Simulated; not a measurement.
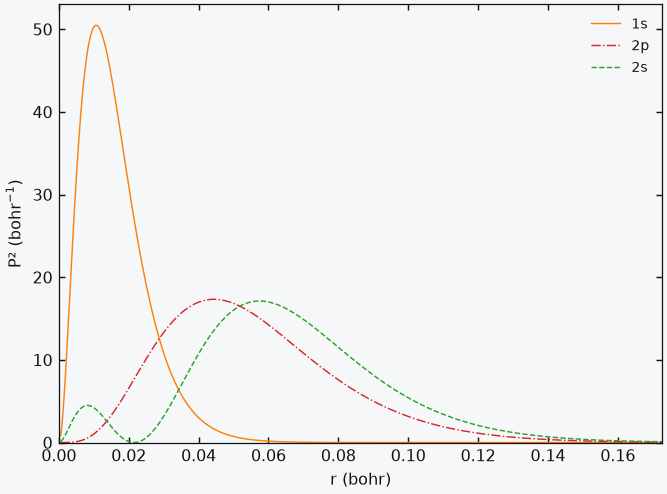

System: the Pu⁸⁰⁺ ion, configuration [Ne] 3s2 3p2. Theory: non-relativistic Kohn-Sham, LDA (Slater exchange, Perdew-Wang correlation), spin-unpolarised, spherical densities, point nucleus (computed with the in-house radial solver).

The plot shows the radial probability densities P² of 2p, 2s and 1s.

### Read the plot.

1s: outer maximum at 0.0107 bohr, ⟨r⟩ = 0.0161 bohr, 0 nodes, eigenvalue −112.5 keV; 2p: outer maximum at 0.0444 bohr, ⟨r⟩ = 0.0560 bohr, 0 nodes, eigenvalue −24.93 keV; 2s: outer maximum at 0.0574 bohr, ⟨r⟩ = 0.0664 bohr, 1 node, eigenvalue −25.41 keV.

The run behind this took 0.08 s on one thread (processor not recorded).
